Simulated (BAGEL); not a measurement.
**SiNHClF2 (SMILES [NH][Si](F)(F)Cl): ROHF/6-31G(d) (density fitting with qzvpp-jkfit, spherical functions)**

Aim: the vertical doublet–quartet gap of SiNHClF2 at ROHF/6-31G* (density fitting with qzvpp-jkfit, spherical functions), from 2 runs. 

The results are computed with BAGEL 1.2.2.

2 further runs of the same task are left out: 2 that didn't finish.

### 1 The system as given

The species is SiNHClF2 (6 atoms), meant as a doublet with charge 0. As SMILES, `[NH][Si](F)(F)Cl`. The coordinates come from a PBE0-D4/def2-TZVP relaxation. This is one conformer, not always the lowest.

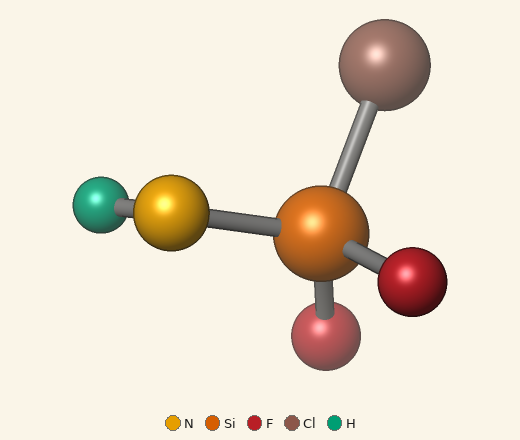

Viewed from a chosen angle; nitrogen amber, silicon orange, fluorine red, chlorine brown, hydrogen teal.

### 2 The energy at ROHF/6-31G(d) (density fitting with qzvpp-jkfit, spherical functions)

input.json

```json
{ "bagel": [

{
  "title": "molecule",
  "basis": "6-31gs.json",
  "df_basis": "qzvpp-jkfit",
  "angstrom": true,
  "geometry": [
    { "atom": "N", "xyz": [    0.109700,    0.566300,    1.248600 ] },
    { "atom": "Si", "xyz": [    0.180200,   -0.228500,   -0.277000 ] },
    { "atom": "F", "xyz": [   -0.800000,   -1.460700,   -0.382700 ] },
    { "atom": "F", "xyz": [    1.631800,   -0.788700,   -0.495900 ] },
    { "atom": "Cl", "xyz": [   -0.242400,    1.107700,   -1.728900 ] },
    { "atom": "H", "xyz": [   -0.837300,    0.739800,    1.589700 ] }
  ]
},
{
  "title": "rohf",
  "nopen": 1
},
{
  "title": "print",
  "file": "orbitals.molden",
  "orbitals": true
}

]}
```

The basis set 6-31G* is read from a file made from the Basis Set Exchange's data (not shown).

Run with:

```sh
$ BAGEL_NUM_THREADS=1 BAGEL input.json > input.out
```

The log of the run:

```text
* using 1 threads per process

  ===============================================================
  ===============================================================

  *** Geometry ***

  { "atom" : "N", "xyz" : [      0.207303,      1.070152,      2.359512 ] },
  { "atom" : "Si", "xyz" : [      0.340529,     -0.431802,     -0.523454 ] },
  { "atom" : "F", "xyz" : [     -1.511781,     -2.760323,     -0.723198 ] },
  { "atom" : "F", "xyz" : [      3.083655,     -1.490427,     -0.937115 ] },
  { "atom" : "Cl", "xyz" : [     -0.458070,      2.093250,     -3.267147 ] },
  { "atom" : "H", "xyz" : [     -1.582268,      1.398019,      3.004098 ] },

  Number of auxiliary basis functions:      505

  Since a DF basis is specified, we compute 2- and 3-index integrals:
    o Being stored without compression. Storage requirement is 0.026 GB

  Number of basis functions:       80
  Number of electrons      :       57

    * METHOD: MOLECULE                             0.23

  *** Open-shell HF ***

  === Nuclear Repulsion ===
   306.7587697514

      * DIIS with orbital gradients will be used.

  === ROHF iteration (6-31gs.json) ===
      0      -1002.20110319          0.04388575           0.13
      1      -1002.38147969          0.02600721           0.13
      2      -1002.43699748          0.01508690           0.13
      3      -1002.46358564          0.00098523           0.13
      4      -1002.46400415          0.00047321           0.14
      5      -1002.46416079          0.00027345           0.13
      6      -1002.46427636          0.00020115           0.13
      7      -1002.46434964          0.00016429           0.13
      8      -1002.46441968          0.00013434           0.13
      9      -1002.46449166          0.00009266           0.13
     10      -1002.46452923          0.00005169           0.13
     11      -1002.46453852          0.00002411           0.13
     12      -1002.46454012          0.00000884           0.13
     13      -1002.46454041          0.00000396           0.13
     14      -1002.46454040          0.00000233           0.13
     15      -1002.46454040          0.00000153           0.13
     16      -1002.46454040          0.00000120           0.13
     17      -1002.46454041          0.00000079           0.13
     18      -1002.46454041          0.00000047           0.13
     19      -1002.46454041          0.00000032           0.13
     20      -1002.46454041          0.00000021           0.13
     21      -1002.46454041          0.00000012           0.13
     22      -1002.46454041          0.00000005           0.14
     23      -1002.46454041          0.00000002           0.13
     24      -1002.46454041          0.00000001           0.13
     25      -1002.46454041          0.00000001           0.13
    * SCF iteration converged.

    * S^2 (ROHF) is 0.7500

    * Permanent dipole moment:
           (    0.694263,    -0.167946,    -0.388939) a.u.

    * METHOD: ROHF                                 3.58

    * METHOD: PRINT                                0.01

  ===============================================================
```

Run time: 4.2 s. Hardware: 1 thread of Arm Neoverse V2, shared host; peak memory 0.12 GiB.

### 3 The quartet

input.json, as its differences from that of step 2:

```diff
@@ -18,3 +18,3 @@
   "title": "rohf",
-  "nopen": 1
+  "nopen": 3
 },
```

The basis set 6-31G* is read from a file made from the Basis Set Exchange's data (not shown).

Run with:

```sh
$ BAGEL_NUM_THREADS=1 BAGEL input.json > input.out
```

The log of the run:

```text
* using 1 threads per process

  ===============================================================
  ===============================================================

  *** Geometry ***

  { "atom" : "N", "xyz" : [      0.207303,      1.070152,      2.359512 ] },
  { "atom" : "Si", "xyz" : [      0.340529,     -0.431802,     -0.523454 ] },
  { "atom" : "F", "xyz" : [     -1.511781,     -2.760323,     -0.723198 ] },
  { "atom" : "F", "xyz" : [      3.083655,     -1.490427,     -0.937115 ] },
  { "atom" : "Cl", "xyz" : [     -0.458070,      2.093250,     -3.267147 ] },
  { "atom" : "H", "xyz" : [     -1.582268,      1.398019,      3.004098 ] },

  Number of auxiliary basis functions:      505

  Since a DF basis is specified, we compute 2- and 3-index integrals:
    o Being stored without compression. Storage requirement is 0.026 GB

  Number of basis functions:       80
  Number of electrons      :       57

    * METHOD: MOLECULE                             0.23

  *** Open-shell HF ***

  === Nuclear Repulsion ===
   306.7587697514

      * DIIS with orbital gradients will be used.

  === ROHF iteration (6-31gs.json) ===
      0      -1001.88658780          0.04077089           0.13
      1      -1002.05060076          0.02790201           0.13
      2      -1002.12160484          0.01744674           0.13
      3      -1002.16474828          0.00227171           0.13
      4      -1002.17438768          0.00141156           0.14
      5      -1002.17924444          0.00096662           0.13
      6      -1002.18131895          0.00063635           0.13
      7      -1002.18270365          0.00041270           0.13
      8      -1002.18334329          0.00023547           0.13
      9      -1002.18361505          0.00012587           0.13
     10      -1002.18370408          0.00007588           0.13
     11      -1002.18373761          0.00004313           0.13
     12      -1002.18375172          0.00002396           0.13
     13      -1002.18375871          0.00001083           0.13
     14      -1002.18376517          0.00000645           0.13
     15      -1002.18376606          0.00000420           0.13
     16      -1002.18376638          0.00000241           0.13
     17      -1002.18376620          0.00000170           0.13
     18      -1002.18376619          0.00000120           0.13
     19      -1002.18376612          0.00000079           0.13
     20      -1002.18376611          0.00000043           0.13
     21      -1002.18376621          0.00000021           0.13
     22      -1002.18376629          0.00000011           0.14
     23      -1002.18376633          0.00000004           0.13
     24      -1002.18376634          0.00000002           0.13
     25      -1002.18376634          0.00000001           0.13
     26      -1002.18376634          0.00000001           0.13
    * SCF iteration converged.

    * S^2 (ROHF) is 3.7500

    * Permanent dipole moment:
           (   -0.697439,    -0.186623,    -0.287519) a.u.

    * METHOD: ROHF                                 3.63

    * METHOD: PRINT                                0.01

  ===============================================================
```

Run time: 4.2 s. Hardware: 1 thread of Arm Neoverse V2, shared host; peak memory 0.12 GiB.

### 4 What came out

Level: ROHF/6-31G* (density fitting with qzvpp-jkfit, spherical functions).

| quantity | value |
| --- | --- |
| doublet: total energy | -1002.46454 Eh |
| doublet: dipole moment | 2.07 D |
| doublet: ⟨S²⟩ | 0.750 |
| quartet: total energy | -1002.18377 Eh |
| quartet: dipole moment | 1.98 D |
| quartet: ⟨S²⟩ | 3.750 |
| vertical energy of the quartet above the doublet | 7.640 eV |

At this shape the quartet lies 7.64 eV (176 kcal/mol) above the doublet.
